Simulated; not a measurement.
# Layer-resolved density of states of 1T-VSSe monolayer

The density of states of 1T-VSSe monolayer, projected onto the atoms of each layer (PBE-D3(BJ), 18 × 18 k-points in the plane). Symbols along the top name the layers, the dashed line is the Fermi level. The brightest or darkest 1 % of values share one colour.

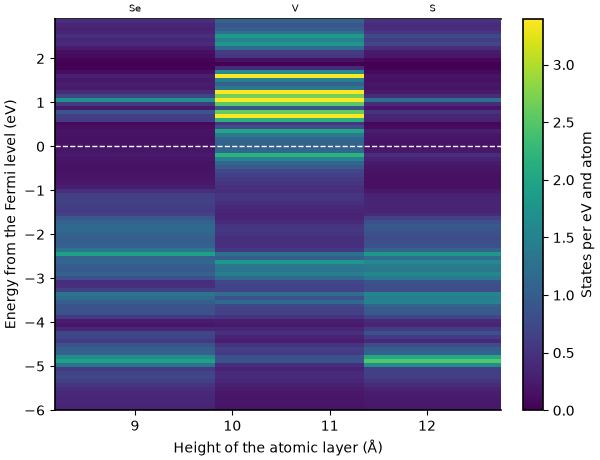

Within 1 eV of the Fermi level the V layer at 10.6 Å has the most states, 1.37 per eV and atom, and the S layer at 12.1 Å the fewest, 0.23. Only some of the empty bands were computed, so the map stops below the last of them and may lack states near its top. The sheet is a model: the run doesn't tell whether it can be made.

Run time: 17 s on 2 threads of Intel Xeon 6975P-C (Granite Rapids), shared host (SCF, bands and DOS, PBE-D3(BJ), spin-polarised, VSeS, 3 atoms, k-mesh 18×18×1, cutoff 420 eV).
